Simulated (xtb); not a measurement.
# C2H2BBr (SMILES C#CBBr): levels of theory compared

Wanted: a comparison of 3 runs (GFN2-xTB, GFN0-xTB, GFN1-xTB) of C2H2BBr. 

The results are computed with xtb 6.7.1.

2 further runs of the same task are left out: 2 set aside as unsound or not needed.

**1. The structure to begin with**

C2H2BBr: 6 atoms, total charge 0, spin state singlet. SMILES: `C#CBBr`. The coordinates come from a GFN2-xTB relaxation.

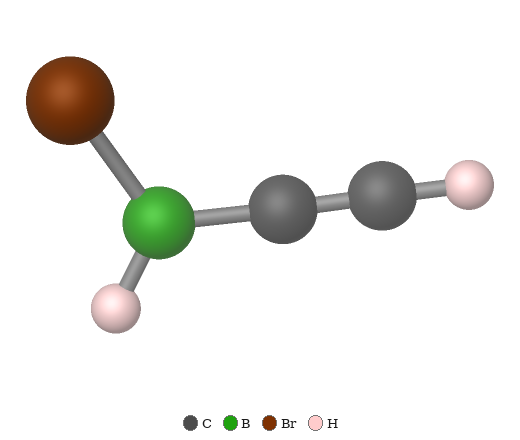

Viewed from a chosen angle; carbon dark grey, boron green, bromine brown, hydrogen pink.

**2. Energy and forces at GFN2-xTB (run 1)**

coord reads:

```
$coord
      1.186105499383      2.022819535583     -2.017018076381  c
      0.450983139642      0.572908269203     -0.418933384568  c
     -0.525230479078     -1.248938893026      1.519339804199  b
     -3.471030048451     -3.080159096834      0.863661530738  br
      1.843522320879      3.292942258467     -3.397236243285  h
      0.515668464888     -1.559572073392      3.450186369297  h
$end
```

The run is started by

```
$ xtb coord --gfn 2 --json -u 0 --grad > coord.out 2> xtb.err
```

Standard output:

```text
* xtb version 6.7.1
[...]
          :  # basis functions                  24          :
[...]
          :  # electrons                        20          :
[...]
          :  Hamiltonian                  GFN2-xTB          :
[...]
          :  net charge                          0          :
          :  unpaired electrons                  0          :
[...]
   *** convergence criteria satisfied after 14 iterations ***
[...]
         ::                     SUMMARY                     ::
         :::::::::::::::::::::::::::::::::::::::::::::::::::::
         :: total energy             -10.575277219775 Eh    ::
         :: gradient norm              0.000325346131 Eh/a0 ::
         :: HOMO-LUMO gap              3.157219086228 eV    ::
         ::.................................................::
         :: SCC energy               -10.746654274236 Eh    ::
         :: -> isotropic ES            0.027423713757 Eh    ::
         :: -> anisotropic ES         -0.000909661328 Eh    ::
         :: -> anisotropic XC         -0.001846119671 Eh    ::
         :: -> dispersion             -0.003105082133 Eh    ::
         :: repulsion energy           0.171377054461 Eh    ::
         :: add. restraining           0.000000000000 Eh    ::
         :: total charge               0.000000000000 e     ::
         :::::::::::::::::::::::::::::::::::::::::::::::::::::
[...]
        10        2.0000           -0.4143881             -11.2761 (HOMO)
        11                         -0.2983624              -8.1189 (LUMO)
[...]
          | TOTAL ENERGY              -10.575277219775 Eh   |
          | GRADIENT NORM               0.000325346131 Eh/α |
          | HOMO-LUMO GAP               3.157219086228 eV   |
           -------------------------------------------------
[...]
```

Standard error:

```text
normal termination of xtb
```

It took 0.021 s on 1 thread of AMD EPYC 9R45 (Zen 5), shared host.

**3. Energy and forces at GFN0-xTB (run 2)**

mol.xyz reads:

```xyz
6
start
C      0.62766     1.07043    -1.06736
C      0.23865     0.30317    -0.22169
B     -0.27794    -0.66091     0.80400
Br    -1.83679    -1.62995     0.45703
H      0.97555     1.74255    -1.79774
H      0.27288    -0.82529     1.82576
```

The run is started by

```
$ xtb --gfn 0 --grad -- mol.xyz | tee mol.out
```

Standard output:

```text
* xtb version 6.7.1
[...]
          :  # basis functions                  26          :
[...]
          :  # electrons                        20          :
[...]
 Zeroth order Hamiltonian       ...        0 min,  0.000 sec ( 17.651%)
[...]
         ::                     SUMMARY                     ::
         :::::::::::::::::::::::::::::::::::::::::::::::::::::
         :: total energy             -10.295563224001 Eh    ::
         :: gradient norm              0.021668997059 Eh/a0 ::
         :: HOMO-LUMO gap              3.685562686090 eV    ::
         ::.................................................::
         :: H0 energy                -10.438330567109 Eh    ::
         :: repulsion energy           0.180156230889 Eh    ::
         :: electrostat energy        -0.023232218366 Eh    ::
         :: -> Gsolv                   0.000000000000 Eh    ::
         ::    -> Gsasa                0.000000000000 Eh    ::
         ::    -> Gshift               0.000000000000 Eh    ::
         :: dispersion energy         -0.001259986559 Eh    ::
         :: short-range corr.         -0.012896682855 Eh    ::
         :: add. restraining           0.000000000000 Eh    ::
         :: total charge               0.000000000000 e     ::
         :::::::::::::::::::::::::::::::::::::::::::::::::::::
[...]
        10        2.0000           -0.4192664             -11.4088 (HOMO)
        11                         -0.2838244              -7.7233 (LUMO)
[...]
          | TOTAL ENERGY              -10.295563224001 Eh   |
          | GRADIENT NORM               0.021668997059 Eh/α |
          | HOMO-LUMO GAP               3.685562686090 eV   |
           -------------------------------------------------
[...]
```

Standard error:

```text
normal termination of xtb
```

Run time: 0.021 s. Hardware: 1 thread of AMD EPYC 9R45 (Zen 5), shared host.

**4. Energy and gradient at GFN1-xTB (run 3)**

mol.xyz reads:

```xyz
6

C      0.627660     1.070430    -1.067360
C      0.238650     0.303170    -0.221690
B     -0.277940    -0.660910     0.804000
Br    -1.836790    -1.629950     0.457030
H      0.975550     1.742550    -1.797740
H      0.272880    -0.825290     1.825760
```

The run is started by

```
$ xtb mol.xyz --grad --gfn 1 --json --parallel 1 > xtb.out
```

Standard output:

```text
* xtb version 6.7.1
[...]
          :  # basis functions                  26          :
[...]
          :  # electrons                        20          :
[...]
          :  Hamiltonian                  GFN1-xTB          :
[...]
          :  net charge                          0          :
          :  unpaired electrons                  0          :
[...]
   *** convergence criteria satisfied after 10 iterations ***
[...]
         ::                     SUMMARY                     ::
         :::::::::::::::::::::::::::::::::::::::::::::::::::::
         :: total energy             -10.528027699802 Eh    ::
         :: gradient norm              0.058381515595 Eh/a0 ::
         :: HOMO-LUMO gap              3.542066749849 eV    ::
         ::.................................................::
         :: SCC energy               -10.716514246336 Eh    ::
         :: -> electrostatic           0.003533227431 Eh    ::
         :: repulsion energy           0.190266357093 Eh    ::
         :: dispersion energy         -0.001779810559 Eh    ::
         :: halogen bond corr.         0.000000000000 Eh    ::
         :: add. restraining           0.000000000000 Eh    ::
         :: total charge               0.000000000000 e     ::
         :::::::::::::::::::::::::::::::::::::::::::::::::::::
[...]
        10        2.0000           -0.4311889             -11.7332 (HOMO)
        11                         -0.3010203              -8.1912 (LUMO)
[...]
          | TOTAL ENERGY              -10.528027699802 Eh   |
          | GRADIENT NORM               0.058381515595 Eh/α |
          | HOMO-LUMO GAP               3.542066749849 eV   |
           -------------------------------------------------
[...]
```

Standard error:

```text
normal termination of xtb
```

Wall time 0.021 s (1 thread of AMD EPYC 9R45 (Zen 5), shared host).

**5. The series**

```tsv
run	level	energy (Eh)	dipole moment (D)	HOMO energy (eV)	LUMO energy (eV)	wall time
1	GFN2-xTB	-10.575277	3.68	-11.28	-8.12	0.021 s
2	GFN0-xTB	-10.295563	1.72	-11.41	-7.72	0.021 s
3	GFN1-xTB	-10.528028	1.20	-11.73	-8.19	0.021 s
```

**6. Summary of results**

```
                       quantity         value
            run 3: total energy  -10.52803 Eh
           run 3: dipole moment        1.20 D
             run 3: HOMO energy     -11.73 eV
             run 3: LUMO energy      -8.19 eV
           run 3: HOMO–LUMO gap       3.54 eV
       run 3: dispersion energy  -4.67 kJ/mol
run 3: largest force on an atom    2.270 eV/Å
```

**Reading.** The dipole moment (its size) runs from 1.20 D (GFN1-xTB) to 3.68 D (GFN2-xTB). The HOMO–LUMO gap runs from 3.16 eV (GFN2-xTB) to 3.69 eV (GFN0-xTB). Force-field and semi-empirical energies have zeros of their own, so their totals don't compare. All runs together took 0.063 s, the longest 0.021 s.
